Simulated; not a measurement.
**InAs (wurtzite): the structure under pressure**

Aim: for InAs (wurtzite), follow the structure under pressure.

Computed with an electronic-structure code (DFT LDA, scalar-relativistic, plane waves, PAW, unless a step's input says otherwise).

### Step 1. The structure to begin with

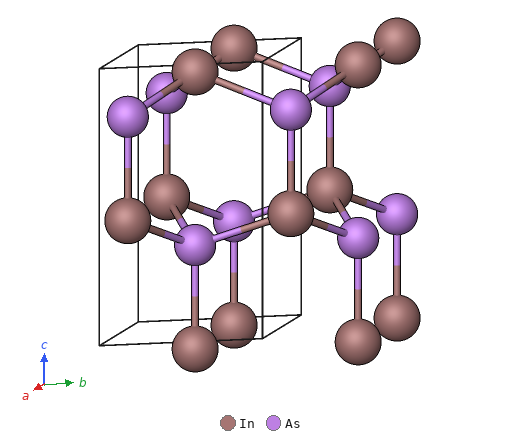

The starting structure, seen slightly off an axis (indium brown, arsenic purple). 2×2×1 cells are drawn. Atoms on the faces are drawn again on the opposite ones.

Coordinates:

```cif
data_structure
_symmetry_space_group_name_H-M 'P6_3mc'
_symmetry_Int_Tables_number 186
_cell_length_a 4.2740
_cell_length_b 4.2740
_cell_length_c 7.0250
_cell_angle_alpha 90.000
_cell_angle_beta 90.000
_cell_angle_gamma 120.000
_cell_volume 111.13
loop_
_atom_site_label
_atom_site_type_symbol
_atom_site_symmetry_multiplicity
_atom_site_Wyckoff_symbol
_atom_site_fract_x
_atom_site_fract_y
_atom_site_fract_z
_atom_site_occupancy
In1 In 2 b 0.33333 0.66667 0.00000 1
As1 As 2 b 0.33333 0.66667 0.37500 1
```

### Step 2. Cell and atoms relaxed at 0 GPa

Input file input.yaml:

```yaml
crystal:
  lattice:
    - [4.274, 0.0, 0.0]
    - [-2.137, 3.7013925758, 0.0]
    - [0.0, 0.0, 7.025]
  atoms:
    - { symbol: In, position: [0.3333333333, 0.6666666667, 0.0] }
    - { symbol: In, position: [0.6666666667, 0.3333333333, 0.5] }
    - { symbol: As, position: [0.3333333333, 0.6666666667, 0.375] }
    - { symbol: As, position: [0.6666666667, 0.3333333333, 0.875] }
scf:
  occupations: { method: gaussian, width: 0.02 }
output:
  forces: true
  stress: true
  eigenvalues: true
  write_density: true
  write_potential: true
  elf: true
  volumetric_format: npy
hamiltonian:
  xc: lda
basis:
  ecutwfc: 500
kpoints:
  mp_grid: { grid: [12, 12, 8] }
relax:
  f_tol: 0.002
  max_steps: 60
  cell: { stress_tol: 0.02, p_target: 0 }
```

Run with:

```sh
dft run input.yaml --threads 4 --pin off --max-ram 10240MiB --backend cpu --events-out ev --progress --plain --runs-dir out
```

Log, shortened:

```text
Warning: RAYON_NUM_THREADS=4 ignored (pool sized by the plan → 4); use --threads N
[...]
Pseudopotentials: kind: paw
Pseudopotential: In, paw, valence charge 13, recommended cutoff 420 eV (normal), In.paw
Pseudopotential: As, paw, valence charge 15, recommended cutoff 420 eV (normal), As.paw
Functional definition: SPW92
[...]
Crystal: 4 atoms, lattice volume = 111.134 Å³
Basis set: ecut = 500 eV, 2803 PW (Γ)
Bands: 34, of which v1, the nominal top of the filled ones, is band 28 counted from 1 (27 counted from 0)
Symmetry: 12 space group operations
Space group: P63mc (ITA 186), of the structure as read, at distance tolerance 4.8e-5 Å
k-points: 95 of 1152 (time reversal used)
[...]
--- Relaxed structure (3 steps of the walk, 3 accepted, 1 SCFs on fresh bases) ---
  F+E_penalty+E_count = -20462.46043745 eV   max|allowed force component| = 2.766e-4 eV/Å   (the final SCF, on the basis selected at the relaxed cell)
  cell:  # Å, volume = 109.3569 Å³
    - [4.250486355829813, 4.350898194467946e-19, 8.361245604863512e-19]
    - [-2.1252431779149066, 3.681029162587761, -4.1806228024317673e-19]
    - [1.374303939493809e-18, 1.8760607171217214e-34, 6.9893766442586625]
  atoms:
    - { symbol: In, position: [0.33333333333333326, 0.6666666666666665, 0.0003644080702737511] }
    - { symbol: In, position: [0.6666666666666665, 0.33333333333333326, 0.5003644080702736] }
    - { symbol: As, position: [0.33333333333333326, 0.6666666666666665, 0.37463559192972623] }
    - { symbol: As, position: [0.6666666666666665, 0.33333333333333326, 0.8746355919297261] }
```

It took 57 s on 4 threads of Arm Neoverse V1, shared host; peak memory 0.67 GiB.

The steps of the relaxation:

```csv
step,energy from step 1 (eV/cell),largest force component (eV/Å),pressure (GPa),volume (Å³)
1,0.0000,0.0297,-0.94,111.13
2,-0.0045,0.0150,0.45,108.52
3,-0.0056,0.0003,-0.01,109.36
4,-0.0055,0.0003,-0.01,109.36
```

Step 1 is the start. Step 4 repeats the geometry before it on a plane-wave basis chosen anew for that cell, so its energy need not be comparable with the rows above.

«Before» is this run's own start.

|  | before | after | change |
| --- | --- | --- | --- |
| a (Å) | 4.274 | 4.250 | -0.6 % |
| b (Å) | 4.274 | 4.250 | -0.6 % |
| c (Å) | 7.025 | 6.989 | -0.5 % |
| volume (Å³/atom) | 27.78 | 27.34 | -1.6 % |
| shortest distance (Å) | 2.619 | 2.607 | -0.5 % |
| space group (0.01 Å) | P6_3mc | P6_3mc | same |

The run keeps the 12 symmetry operations of the start, so it could not have lowered the symmetry.

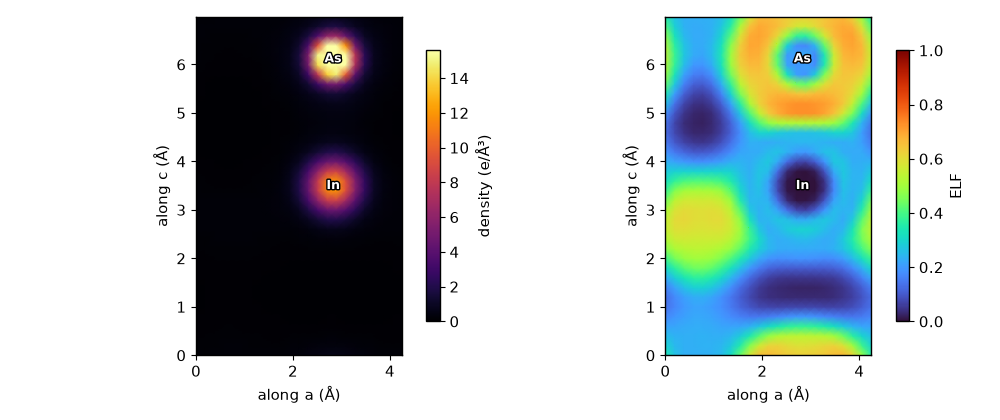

Density (left) and ELF (right) in a lattice plane of the grid's cell (edges 4.25 and 6.99 Å, at 0.333 of the third edge), which holds In and As. Only atoms in the plane are labelled; the density scale stops at 15.60 e/Å³. Both are smooth fields of the valence electrons: close to the nuclei they are not physical.

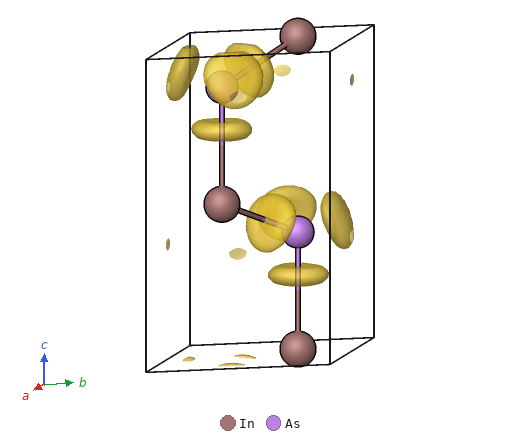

Surface of ELF = 0.68, drawn in one cell.

Outside the cores ELF peaks at 0.74 on the As–In line, 1.0 Å from As.

### Step 3. Cell and atoms relaxed at 3 GPa

It takes the final geometry of step 2.

Input file input.yaml:

```yaml
crystal:
  lattice:
    - [4.2504863558, 0.0, 0.0]
    - [-2.1252431779, 3.6810291626, 0.0]
    - [0.0, 0.0, 6.9893766443]
  atoms:
    - { symbol: In, position: [0.3333333333, 0.6666666667, 0.0003644081] }
    - { symbol: In, position: [0.6666666667, 0.3333333333, 0.5003644081] }
    - { symbol: As, position: [0.3333333333, 0.6666666667, 0.3746355919] }
    - { symbol: As, position: [0.6666666667, 0.3333333333, 0.8746355919] }
scf:
  occupations: { method: gaussian, width: 0.02 }
output:
  forces: true
  stress: true
  eigenvalues: true
hamiltonian:
  xc: lda
basis:
  ecutwfc: 500
kpoints:
  mp_grid: { grid: [12, 12, 8] }
relax:
  f_tol: 0.002
  max_steps: 60
  cell: { stress_tol: 0.02, p_target: 3 }
```

Run with:

```sh
dft run input.yaml --threads 4 --pin off --max-ram 10240MiB --backend cpu --events-out ev --progress --plain --runs-dir out
```

Log:

```text
Warning: RAYON_NUM_THREADS=4 ignored (pool sized by the plan → 4); use --threads N
Engine: dft, aarch64-unknown-linux-gnu
[... 4 set-up lines as earlier in the session ...]
  exchange = slater_x
  correlation = pw_c
Crystal: 4 atoms, lattice volume = 109.357 Å³
Basis set: ecut = 500 eV, 2779 PW (Γ)
Bands: 34, of which v1, the nominal top of the filled ones, is band 28 counted from 1 (27 counted from 0)
[... 2 set-up lines as earlier in the session ...]
k-points: 95 of 1152 (time reversal used)
Non-local potential: In, projectors of the file, l = 0: 2, l = 1: 2, l = 2: 2, l = 3: 2
Non-local potential: As, projectors of the file, l = 0: 2, l = 1: 2, l = 2: 3, l = 3: 1
PAW form: soft (Blöchl's): semilocal exchange-correlation on the pseudo side does not see the compensation charge
PAW frozen core: In, regenerated for the run's functional, and the local potential with it (the file was generated under x = pbe(κ = 0.804, μ = 0.2195149727645171), c = pbe(β = 0.06672455060314922))
PAW frozen core: As, regenerated for the run's functional, and the local potential with it (the file was generated under x = pbe(κ = 0.804, μ = 0.2195149727645171), c = pbe(β = 0.06672455060314922))
PAW one-centre angular grid: In, 590 points (default); XC on 64 Gauss nodes
PAW one-centre angular grid: As, 590 points (default); XC on 64 Gauss nodes
Initial density: superposition of atomic densities (neutral atoms: chi_scale 0, normalization atom), corrected by the library's trained network
Initial wavefunctions: pseudopotential atomic-orbital guess
Functional: x = slater, c = lda
SCF iter   1: F=—  HF=-20462.475228 eV  |F-HF|=—  |Δ(HF+E_count)|=         —  Δρ=7.05e-3  dr2=4.03e-2  ethr=1.77e-3  ⟨swp⟩=6.9  Hψ=14396  notcnv=0
preconditioner: auto → Resta (q_TF=auto, 2.440 Å⁻¹)  ε∞=3.4  [insulator: Δε(μ)=0.535 eV  Ē_g=13.883 eV  σ=0.020 eV  W_gap=0.50  n_scr=22 (ndim 8)  ℏωp=21.3 eV  f_vac=0.093  D(μ)=0.10/eV (n_scr^D=0)  ε∞_Penn≈3.4]
SCF iter   2: F=—  HF=-20462.462343 eV  |F-HF|=—  |Δ(HF+E_count)|=   1.29e-2  Δρ=3.00e-3  dr2=7.48e-3  ethr=7.19e-5  ⟨swp⟩=3.0  Hψ=7085  notcnv=0  defer=135
SCF iter   3: F=—  HF=-20462.460453 eV  |F-HF|=—  |Δ(HF+E_count)|=   1.89e-3  Δρ=6.91e-4  dr2=4.58e-4  ethr=1.34e-5  ⟨swp⟩=2.8  Hψ=5044  notcnv=0  defer=135
SCF iter   4: F=—  HF=-20462.460430 eV  |F-HF|=—  |Δ(HF+E_count)|=   2.24e-5  Δρ=1.75e-4  dr2=3.75e-5  ethr=8.17e-7  ⟨swp⟩=3.0  Hψ=5756  notcnv=0  defer=135
SCF iter   5: F=—  HF=-20462.460436 eV  |F-HF|=—  |Δ(HF+E_count)|=   5.96e-6  Δρ=5.69e-5  dr2=4.84e-6  ethr=6.70e-8  ⟨swp⟩=2.0  Hψ=5756  notcnv=0  defer=135
SCF iter   6: F=—  HF=-20462.460437 eV  |F-HF|=—  |Δ(HF+E_count)|=   1.03e-6  Δρ=1.46e-5  dr2=3.42e-7  ethr=8.64e-9  ⟨swp⟩=2.0  Hψ=5756  notcnv=0  defer=135
SCF iter   7: F=-20462.460437 eV  HF=-20462.460437 eV  |F-HF|=5.54e-9  |Δ(HF+E_count)|=   1.38e-7  Δρ=2.13e-6  dr2=6.93e-9  ethr=1.79e-10  ⟨swp⟩=9.1  Hψ=13097  notcnv=0
SCF 1 converged in 7 iterations: F = -20462.460437 eV  dr2 = 6.93e-9
relax step   1: F+E_penalty+E_count = -20462.46043745 eV  Δ(F+E_penalty+E_count) = +0.000e0 eV  max|allowed force component| = 2.779e-4 eV/Å  Δτ_max = 0.0000 Å  P = -0.014 GPa  Ω = 109.357 Å³  (7 SCF iters, dr2 threshold 1.00e-7 eV, accepted)
Crystal: 4 atoms, lattice volume = 101.726 Å³
Basis set: ecut = 500 eV, 2563 PW (Γ)
Initial density: handed on by an earlier stage of this run
Initial wavefunctions: those handed on with the density
iter 1 solved again at ethr=2.12e-5 eV; its pass at ethr=3.10e-3 eV (dr2=1.19e-2 eV) is discarded
SCF iter   1: F=—  HF=-20462.350802 eV  |F-HF|=—  |Δ(HF+E_count)|=         —  Δρ=2.78e-3  dr2=1.17e-2  ethr=2.12e-5  ⟨swp⟩=2.1  Hψ=17273  notcnv=0
preconditioner: auto → Resta (q_TF=auto, 2.470 Å⁻¹)  ε∞=3.4  [insulator: Δε(μ)=0.058 eV  Ē_g=14.236 eV  σ=0.020 eV  W_gap=0.96  n_scr=22 (ndim 8)  ℏωp=22.1 eV  f_vac=0.057  D(μ)=0.02/eV (n_scr^D=0)  ε∞_Penn≈3.4]
SCF iter   2: F=—  HF=-20462.348028 eV  |F-HF|=—  |Δ(HF+E_count)|=   2.77e-3  Δρ=1.51e-3  dr2=3.06e-3  ethr=2.09e-5  ⟨swp⟩=2.0  Hψ=4261  notcnv=0
SCF iter   3: F=—  HF=-20462.347447 eV  |F-HF|=—  |Δ(HF+E_count)|=   5.82e-4  Δρ=3.53e-4  dr2=2.23e-4  ethr=5.47e-6  ⟨swp⟩=3.0  Hψ=6229  notcnv=0
SCF iter   4: F=—  HF=-20462.347372 eV  |F-HF|=—  |Δ(HF+E_count)|=   7.42e-5  Δρ=1.55e-4  dr2=3.65e-5  ethr=3.98e-7  ⟨swp⟩=2.0  Hψ=5890  notcnv=0
SCF iter   5: F=—  HF=-20462.347378 eV  |F-HF|=—  |Δ(HF+E_count)|=   5.76e-6  Δρ=3.40e-5  dr2=1.49e-6  ethr=6.52e-8  ⟨swp⟩=2.5  Hψ=3846  notcnv=0
SCF iter   6: F=-20462.347379 eV  HF=-20462.347379 eV  |F-HF|=9.93e-10  |Δ(HF+E_count)|=   7.84e-7  Δρ=1.12e-5  dr2=1.06e-7  ethr=7.14e-10  ⟨swp⟩=6.6  Hψ=13272  notcnv=0
SCF 2 converged in 6 iterations: F = -20462.347379 eV  dr2 = 1.06e-7
relax step   2: F+E_penalty+E_count = -20462.34737895 eV  Δ(F+E_penalty+E_count) = +1.131e-1 eV  max|allowed force component| = 1.987e-3 eV/Å  Δτ_max = 0.0012 Å  P = +5.113 GPa  Ω = 101.726 Å³  energy of the carried Pulay correction = +4.303e-4 eV  (6 SCF iters, dr2 threshold 4.00e-7 eV, accepted)
Crystal: 4 atoms, lattice volume = 104.736 Å³
Basis set: ecut = 500 eV, 2683 PW (Γ)
iter 1 solved again at ethr=3.90e-6 eV; its pass at ethr=3.10e-3 eV (dr2=2.19e-3 eV) is discarded
SCF iter   1: F=—  HF=-20462.422092 eV  |F-HF|=—  |Δ(HF+E_count)|=         —  Δρ=1.16e-3  dr2=2.16e-3  ethr=3.90e-6  ⟨swp⟩=2.1  Hψ=17280  notcnv=0
preconditioner: auto → Resta (q_TF=auto, 2.458 Å⁻¹)  ε∞=3.4  [insulator: Δε(μ)=0.658 eV  Ē_g=14.114 eV  σ=0.020 eV  W_gap=0.50  n_scr=22 (ndim 8)  ℏωp=21.8 eV  f_vac=0.076  D(μ)=0.10/eV (n_scr^D=0)  ε∞_Penn≈3.4]
SCF iter   2: F=—  HF=-20462.421592 eV  |F-HF|=—  |Δ(HF+E_count)|=   5.00e-4  Δρ=6.28e-4  dr2=5.58e-4  ethr=3.86e-6  ⟨swp⟩=2.0  Hψ=3614  notcnv=0
SCF iter   3: F=—  HF=-20462.421495 eV  |F-HF|=—  |Δ(HF+E_count)|=   9.69e-5  Δρ=1.51e-4  dr2=4.20e-5  ethr=9.96e-7  ⟨swp⟩=3.0  Hψ=5987  notcnv=0
SCF iter   4: F=—  HF=-20462.421481 eV  |F-HF|=—  |Δ(HF+E_count)|=   1.38e-5  Δρ=6.57e-5  dr2=6.97e-6  ethr=7.50e-8  ⟨swp⟩=2.0  Hψ=5891  notcnv=0
SCF iter   5: F=-20462.421482 eV  HF=-20462.421482 eV  |F-HF|=1.34e-7  |Δ(HF+E_count)|=   1.22e-6  Δρ=1.47e-5  dr2=2.88e-7  ethr=7.14e-10  ⟨swp⟩=3.5  Hψ=12249  notcnv=0
SCF 3 converged in 5 iterations: F = -20462.421482 eV  dr2 = 2.88e-7
relax step   3: F+E_penalty+E_count = -20462.42148213 eV  Δ(F+E_penalty+E_count) = -7.410e-2 eV  max|allowed force component| = 2.174e-5 eV/Å  Δτ_max = 0.0003 Å  P = +2.848 GPa  Ω = 104.736 Å³  energy of the carried Pulay correction = +2.569e-4 eV  (5 SCF iters, dr2 threshold 4.00e-7 eV, accepted)
Crystal: 4 atoms, lattice volume = 104.524 Å³
Basis set: ecut = 500 eV, 2671 PW (Γ)
iter 1 solved again at ethr=2.02e-8 eV; its pass at ethr=3.10e-3 eV (dr2=1.13e-5 eV) is discarded
SCF iter   1: F=—  HF=-20462.417643 eV  |F-HF|=—  |Δ(HF+E_count)|=         —  Δρ=8.38e-5  dr2=9.63e-6  ethr=2.02e-8  ⟨swp⟩=3.0  Hψ=15943  notcnv=0
preconditioner: auto → Resta (q_TF=auto, 2.459 Å⁻¹)  ε∞=3.4  [insulator: Δε(μ)=0.674 eV  Ē_g=14.119 eV  σ=0.020 eV  W_gap=0.50  n_scr=22 (ndim 8)  ℏωp=21.8 eV  f_vac=0.072  D(μ)=0.10/eV (n_scr^D=0)  ε∞_Penn≈3.4]
SCF iter   2: F=—  HF=-20462.417641 eV  |F-HF|=—  |Δ(HF+E_count)|=   2.32e-6  Δρ=4.51e-5  dr2=2.31e-6  ethr=1.72e-8  ⟨swp⟩=2.0  Hψ=3621  notcnv=0
SCF iter   3: F=—  HF=-20462.417640 eV  |F-HF|=—  |Δ(HF+E_count)|=   4.97e-7  Δρ=9.80e-6  dr2=1.41e-7  ethr=4.13e-9  ⟨swp⟩=2.2  Hψ=5854  notcnv=0
SCF iter   4: F=-20462.417640 eV  HF=-20462.417640 eV  |F-HF|=2.27e-9  |Δ(HF+E_count)|=   6.68e-8  Δρ=3.98e-6  dr2=2.13e-8  ethr=1.21e-10  ⟨swp⟩=5.6  Hψ=11345  notcnv=0
SCF 4 converged in 4 iterations: F = -20462.417640 eV  dr2 = 2.13e-8
relax step   4: F+E_penalty+E_count = -20462.41764016 eV  Δ(F+E_penalty+E_count) = +3.842e-3 eV  max|allowed force component| = 7.983e-4 eV/Å  Δτ_max = 0.0001 Å  P = +2.997 GPa  Ω = 104.524 Å³  energy of the carried Pulay correction = +2.689e-4 eV  (4 SCF iters, dr2 threshold 6.77e-8 eV, accepted)
Initial wavefunctions: pseudopotential atomic-orbital guess (no wavefunctions were taken with the density)
iter 1 solved again at ethr=5.68e-8 eV; its pass at ethr=3.10e-3 eV (dr2=3.18e-5 eV) is discarded
SCF iter   1: F=—  HF=-20462.417383 eV  |F-HF|=—  |Δ(HF+E_count)|=         —  Δρ=2.12e-5  dr2=7.10e-8  ethr=5.68e-8  ⟨swp⟩=3.4  Hψ=21750  notcnv=0
preconditioner: auto → Resta (q_TF=auto, 2.459 Å⁻¹)  ε∞=3.4  [insulator: Δε(μ)=0.673 eV  Ē_g=14.120 eV  σ=0.020 eV  W_gap=0.50  n_scr=22 (ndim 8)  ℏωp=21.8 eV  f_vac=0.072  D(μ)=0.10/eV (n_scr^D=0)  ε∞_Penn≈3.4]
SCF iter   2: F=—  HF=-20462.417378 eV  |F-HF|=—  |Δ(HF+E_count)|=   4.66e-6  Δρ=1.08e-5  dr2=2.10e-8  ethr=1.27e-10  ⟨swp⟩=2.2  Hψ=5866  notcnv=0
SCF iter   3: F=—  HF=-20462.417378 eV  |F-HF|=—  |Δ(HF+E_count)|=   2.18e-8  Δρ=1.65e-6  dr2=1.82e-9  ethr=3.76e-11  ⟨swp⟩=2.7  Hψ=4805  notcnv=0
SCF iter   4: F=—  HF=-20462.417378 eV  |F-HF|=—  |Δ(HF+E_count)|=  2.33e-10  Δρ=3.97e-7  dr2=2.35e-10  ethr=3.24e-12  ⟨swp⟩=2.0  Hψ=5891  notcnv=0
SCF iter   5: F=—  HF=-20462.417378 eV  |F-HF|=—  |Δ(HF+E_count)|=  7.28e-12  Δρ=1.81e-7  dr2=2.35e-11  ethr=1.00e-12  ⟨swp⟩=2.0  Hψ=4180  notcnv=0
SCF iter   6: F=-20462.417378 eV  HF=-20462.417378 eV  |F-HF|=3.64e-12  |Δ(HF+E_count)|=  1.82e-11  Δρ=3.41e-8  dr2=1.05e-12  ethr=1.00e-12  ⟨swp⟩=5.8  Hψ=12935  notcnv=0
SCF 5 converged in 6 iterations: F = -20462.417378 eV  dr2 = 1.05e-12
relax step   5: F+E_penalty+E_count = -20462.41737793 eV  Δ(F+E_penalty+E_count) = +2.622e-4 eV  max|allowed force component| = 7.967e-4 eV/Å  Δτ_max = 0.0000 Å  P = +2.996 GPa  Ω = 104.524 Å³  stress off target by 9.46e-3 GPa  SCF on the basis re-selected at this cell (its energy is not comparable with the rows above)  (6 SCF iters)
basis re-selected at this cell: Δ(F+E_penalty+E_count) = +2.622e-4 eV, ΔP = -0.000 GPa vs the last step (what re-selecting the basis moved, of the pressure what is left beyond the Pulay correction that the steps carried, after the strain that the cell walked since its last selection, with what the two solves' SCF thresholds leave and, on support functions, any second-order correction that the steps lacked; it is no measure of the basis error at this ecutwfc). This SCF's stress stands 9.46e-3 GPa from its target on what of the cell is left free (relax.cell.stress_tol is 2.00e-2 GPa) and its largest allowed force component is 7.97e-4 eV/Å (relax.f_tol is 2.00e-3 eV/Å): within both
SCF converged after 6 iterations
Free energy (F): -20462.417378 eV
Harris-Foulkes:  -20462.417378 eV  (|F-HF|=3.64e-12)
Internal energy: -20462.417358 eV  (E = F + TS)
E sigma→0 (E₀):  -20462.417368 eV
Entropy (-TS):   -0.000020 eV (-0.005 meV/atom)
Fermi energy:    8.368113 eV
--- Per-component energies (eV) ---
  E_band       = -607.794486
  E_kinetic    = 700.040723
  E_local      = -6433.478009  (includes V_loc(G=0)·N_el)
  E_nonlocal   = -589.704372
  E_hartree    = 3117.300323
  E_xc         = -586.558700
  E_vxc        = -363.461129  (∫ρ·V_xc dr)
  E_paw        = -11540.008770  (= ΣΔE_a)
  E_vpaw       = -155.792327  (= ΣTr[D̂ρ^β])
  E_aug_tail   = 0.000003  (compensation charges beyond the density's cutoff)
  E_ewald      = -5134.728088
  E_core_change = 4.719533  (= ΣΔE_core)
  E_smearing   = -0.000020  (= −TS)
  E_closure    = 0.000000  (closes the sum)
  Σ components = -20462.417378   (vs F -20462.417378, Δ=0.00e0)
--- Forces (eV/Å), atoms counted from 1 ---
  atom   1  In     0.00000000    -0.00000000    -0.00079649
  atom   2  In    -0.00000000     0.00000000    -0.00079649
  atom   3  As    -0.00000000    -0.00000000     0.00079694
  atom   4  As     0.00000000     0.00000000     0.00079694
  max |Σ_I F_I| component: 9.10e-7 eV/Å
--- Stress (GPa, compression-positive) ---
        2.990536       0.000000       0.000000
        0.000000       2.990536       0.000000
        0.000000       0.000000       3.008395
  P = ⅓ Tr σ = 2.9965 GPa (29.965 kbar)
--- Band table (eV; the first three rows and the last of 95) ---
  k-point 0: bands = ["-26.9144", "-26.9143", "-26.9117", "-26.9117", "-26.9117", "-26.9117", "-26.9024", "-26.9024", "-26.9020", "-26.9020", "-6.3279", "-6.1641", "-6.1573", "-6.1573", "-6.1323", "-6.1323", "-6.0244", "-6.0244", "-5.9964", "-5.9964", "-4.0153", "-2.3559", "2.1543", "7.2150", "7.2150", "8.1739", "8.2938", "8.3681", "8.3681", "9.0413", "12.0540", "12.0540", "12.3622", "13.7284"]
  k-point 1: bands = ["-26.9144", "-26.9143", "-26.9117", "-26.9117", "-26.9117", "-26.9117", "-26.9024", "-26.9024", "-26.9020", "-26.9020", "-6.3222", "-6.1712", "-6.1566", "-6.1566", "-6.1335", "-6.1335", "-6.0231", "-6.0231", "-5.9972", "-5.9972", "-3.9700", "-2.4547", "2.3332", "7.2505", "7.2505", "7.2797", "8.3118", "8.3118", "9.0827", "9.0853", "12.1033", "12.1033", "12.2770", "13.6285"]
  k-point 2: bands = ["-26.9144", "-26.9143", "-26.9117", "-26.9117", "-26.9117", "-26.9117", "-26.9023", "-26.9023", "-26.9020", "-26.9020", "-6.3061", "-6.1909", "-6.1544", "-6.1544", "-6.1367", "-6.1367", "-6.0196", "-6.0196", "-5.9998", "-5.9998", "-3.8369", "-2.7067", "2.8233", "6.2959", "7.3542", "7.3542", "8.1592", "8.1592", "9.2049", "9.6663", "12.2448", "12.2448", "12.2618", "13.3765"]
  k-point 94: bands = ["-26.9140", "-26.9140", "-26.9117", "-26.9117", "-26.9117", "-26.9117", "-26.9020", "-26.9020", "-26.9019", "-26.9019", "-6.3576", "-6.3576", "-6.1014", "-6.1014", "-6.0974", "-6.0974", "-6.0168", "-6.0168", "-6.0141", "-6.0141", "-1.8556", "-1.8556", "2.2336", "2.2336", "4.8113", "4.8113", "6.7192", "6.7192", "10.4577", "10.4577", "12.8126", "12.8126", "14.0222", "14.0222"]
--- Relaxed structure (4 steps of the walk, 4 accepted, 1 SCFs on fresh bases) ---
  F+E_penalty+E_count = -20462.41737793 eV   max|allowed force component| = 7.967e-4 eV/Å   (the final SCF, on the basis selected at the relaxed cell)
  cell:  # Å, volume = 104.5243 Å³
    - [4.185774501009404, 0.0, 0.0]
    - [-2.092887250504702, 3.6249870523872767, 0.0]
    - [0.0, 0.0, 6.8886649236343445]
  atoms:
    - { symbol: In, position: [0.3333333333333333, 0.6666666666666666, 0.0005633280657448065] }
    - { symbol: In, position: [0.6666666666666666, 0.3333333333333333, 0.5005633280657449] }
    - { symbol: As, position: [0.3333333333333333, 0.6666666666666666, 0.3744366719342551] }
    - { symbol: As, position: [0.6666666666666666, 0.3333333333333333, 0.8744366719342551] }
```

Wall time 61 s (4 threads of Arm Neoverse V1, shared host); peak memory 0.67 GiB.

Step by step:

```
step  E - E(step 1) (eV/cell)  largest force component (eV/Å)  pressure (GPa)  volume (Å³)
   1                   0.0000                          0.0003           -0.01       109.36
   2                   0.1131                          0.0020            5.11       101.73
   3                   0.0390                          0.0000            2.85       104.74
   4                   0.0428                          0.0008            3.00       104.52
   5                   0.0431                          0.0008            3.00       104.52
```

Step 1 is the start. Step 5 repeats the geometry before it on a plane-wave basis chosen anew for that cell, so its energy need not be comparable with the rows above.

«Before» is this run's own start.

|  | before | after | change |
| --- | --- | --- | --- |
| a (Å) | 4.250 | 4.186 | -1.5 % |
| b (Å) | 4.250 | 4.186 | -1.5 % |
| c (Å) | 6.989 | 6.889 | -1.4 % |
| volume (Å³/atom) | 27.34 | 26.13 | -4.4 % |
| shortest distance (Å) | 2.607 | 2.568 | -1.5 % |
| space group (0.01 Å) | P6_3mc | P6_3mc | same |

Forces and stress were held to the start's 12 operations: a distortion of lower symmetry was not tested.

(Part 1 of 4 ends here.)
